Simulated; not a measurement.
# 1T-SnSe2 5 layers, AA: dipole of the cell against applied field, fitted and tested on a withheld row

System: 1T-SnSe2 5 layers, AA, 10 Se and 5 Sn in the cell. Cell as run: a = 3.837, b = 3.837, c = 45.207 Å, angles 90.0, 90.0, 120.0°, 15 atoms. From the study “5-layer 1T-SnSe2 (AA) in a perpendicular field”.

Method: plane-wave DFT, PBE-D3(BJ), built-in PAW; response to a field along the normal, atoms held. The program's warnings: xc potential rough in thin density. Semilocal functionals give gaps that are too small, and excitons are not included. Spin-orbit coupling is left out, which matters for the bands of elements this heavy.

The table, with one value held back:

| applied field (V/Å) | dipole of the cell (e·Å) |
| --- | --- |
| -0.1 | -0.1934 |
| 0 | 0.0000 |
| 0.1 | ? |
| 0.2 | 0.3870 |
| 0.3 | 0.5818 |

Q: Choose a law, fit it, and give the withheld dipole of the cell (applied field = 0.1 V/Å).

**Law.** In a weak field the induced dipole is proportional to the field, so the points should lie on a straight line whose intercept is the permanent dipole. In symbols, p = c0 + c1 F, with dipole of the cell in e·Å.

**Fit.** Least squares on 4 rows: the means are 0.1 for F and 0.19385 for the value; the sums about the means are Sxx = 0.1 and Sxy = 0.19374. So c1 = Sxy/Sxx = 1.9374 and c0 = 0.19385 − c1 × 0.1 = 1.1000e-4.

| applied field (V/Å) | computed | fit | computed − fit |
| --- | --- | --- | --- |
| -0.1 | -0.1934 | -0.19363 | 0.00023 |
| 0 | 0.0000 | 0.00011 | -0.00011 |
| 0.2 | 0.3870 | 0.38759 | -0.00059 |
| 0.3 | 0.5818 | 0.58133 | 0.00047 |

The slope, 1.94 e Å²/V, is the response of the cell; times 14.40 eV Å it is a polarisability volume α of 27.9 Å³. Over the cell's area of 12.75 Å², 4πα/A = 27.5 Å, which in a slab model is d (1 − 1/ε).

**Prediction.** At applied field = 0.1 V/Å the law predicts 0.19385 e·Å. The computed value is 0.1934 e·Å, 0.00045 below the prediction (0.2 % of it). The row lies between fitted rows, so this is an interpolation. The miss is about equal to the rms residual of the fit, 0.00040.

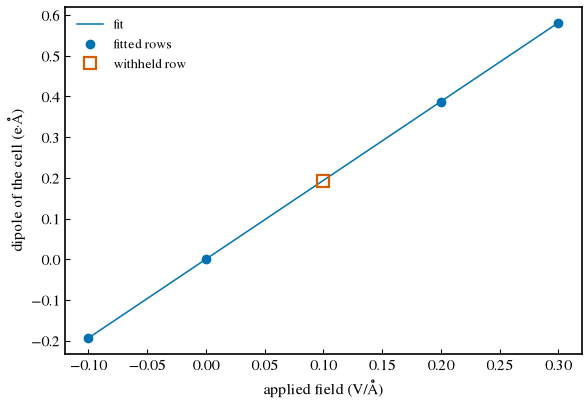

The rows, the fitted law and the withheld row.

Wall times in the study that this comes from, which may hold more runs than are used here (PBE-D3(BJ), SnSe2, 15 atoms, k-mesh 12×12×1, cutoff 420 eV), all on 4 threads of Arm Neoverse V1, shared host:

| run | runs | wall time |
| --- | --- | --- |
| SCF, bands and DOS | 1 | 3 min |
| SCF and bands | 4 | 3.2 to 3.5 min each |

[Hosts, paths, dates, database ids (printed as entryN), source tags and the programs' standing remarks are cut or masked in the printed files.]

[Maps of the electrostatic potential energy from the program leave out the sawtooth potential of an applied field or a dipole correction, so their vacuum need not be flat; planar profiles and work functions include it.]
